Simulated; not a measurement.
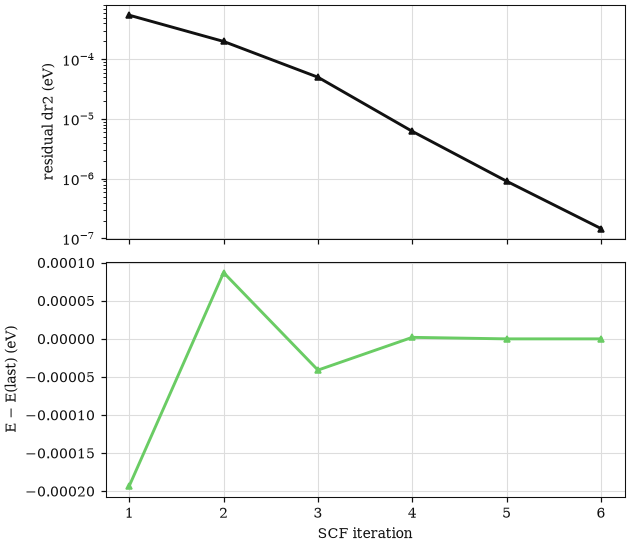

The plot shows the SCF iterations of a calculation: density residual dr2, Harris–Foulkes energy less its last value. The starting density is a sum of atomic densities corrected by a trained network, so the first residual is already small.

- system: KLaSe2 (P-1, 4 atoms in the cell; strain e6 = −0.01, atoms carried along)
- method: unnamed code, DFT PBE, scalar-relativistic, plane waves, PAW; cutoff 420 eV, 10×10×10 k-mesh, Gaussian smearing of 0.05 eV

Q: Did the calculation converge?

A: It did not finish: the time limit cut it off after 6 iterations. The residual is still falling at the last step (down to 1.5 × 10⁻⁷).

Run time: the PBE single point behind this was stopped at its time limit after 59 s of wall time on 2 threads of Arm Neoverse V2. Shared host; development build.
